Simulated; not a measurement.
GeHCl3O (charge +1): single-point calculation

GeHCl3O, charge +1, multiplicity 2, set up with UKS PBE-d3bjatm/pcseg-2.

The geometry was changed on purpose from one at this level: PBE0-D4/def2-TZVP.

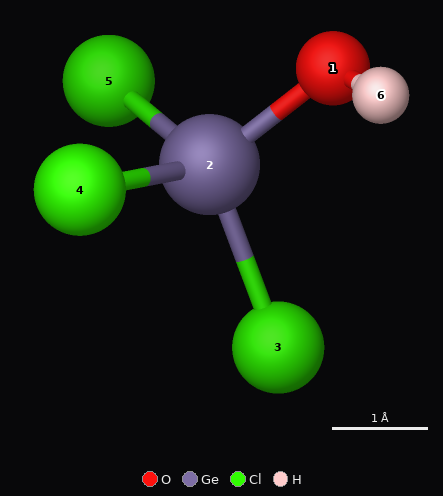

Fig. 1: The input geometry (ball-and-stick view, seen at a tilt; atoms are numbered from 1 in the order of the input). Sticks mark near contacts.

Input file:
```yaml
crystal:
  periodic: [false, false, false]
  atoms:
    - {symbol: O, position_ang: [-0.954119, 0.506248, 0.959233]}
    - {symbol: Ge, position_ang: [0.224625, 0.103485, -0.220011]}
    - {symbol: Cl, position_ang: [1.842349, -0.891801, 0.693817]}
    - {symbol: Cl, position_ang: [-0.604986, -1.300417, -1.638818]}
    - {symbol: Cl, position_ang: [0.813198, 1.831920, -1.271825]}
    - {symbol: H, position_ang: [-1.336344, -0.228793, 1.444792]}
basis:
  gaussian: {orbitals: pcseg-2}
total_charge: 1
magnetization: {spin_polarized: true, initial_magnetization: 1}
hamiltonian: {xc: {name: PBE}, dispersion: d3bjatm}
scf: {max_iter: 3}
```

Launched with:
```bash
dft run in.yaml --threads 4 --pin off --events-out ev --progress --plain --max-ram 10444MiB
```

Output:
```
Error: invalid value for `basis.gaussian`: such a run doesn't read scf.max_iter; remove what it names
```

What the run reported:

| quantity | value |
| --- | --- |
| outcome | refused by the program |
| hardware | 4 threads of Arm Neoverse V1, 23 GiB of memory available, shared host |

The input was spoiled on purpose: key. The program refused the input: “invalid value for `basis.gaussian`: such a run doesn't read scf.max_iter; remove what it names”

Timing: the run behind this (6 atoms in its input) lasted 0.05 s of wall time on 4 threads of Arm Neoverse V1. The machine was shared with other jobs. The program was a development build.
